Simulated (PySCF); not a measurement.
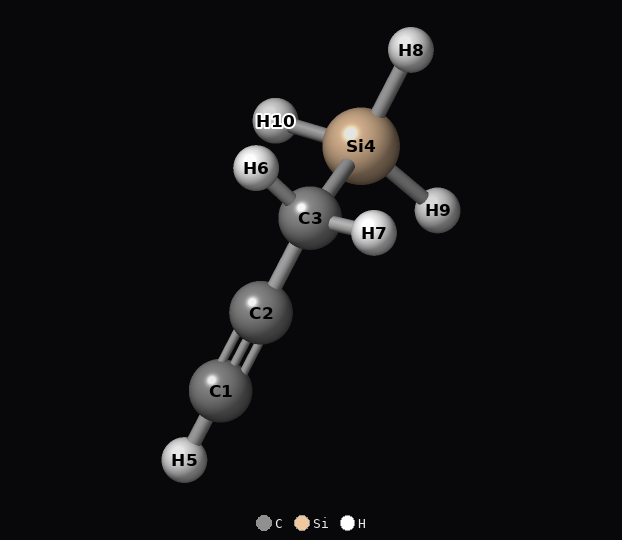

Computed geometry: PBE0-D3(BJ)/def2-SVP optimisation. No frequency run is at hand to confirm it as a minimum. Method: delta-SCF UKS PBE, pcX-2 on the ionised atom, pcseg-1 elsewhere, spin-free X2C (PySCF 2.14.0).

Give the core-electron binding energies (to vacuum; p and d levels without spin–orbit splitting) of C1 1s, C2 1s, C3 1s, Si4 1s, Si4 2p.

```tsv
atom	level	binding energy (eV)
C1	1s	289.3
C2	1s	290.0
C3	1s	290.4
Si4	1s	1843.3
Si4	2p	106.4
```

The PySCF run behind this (10 atoms in its input) needed 11 s on one thread of Intel Xeon 6975P-C, with a peak memory of 0.47 GiB. The host was shared with other jobs, which can slow a run.
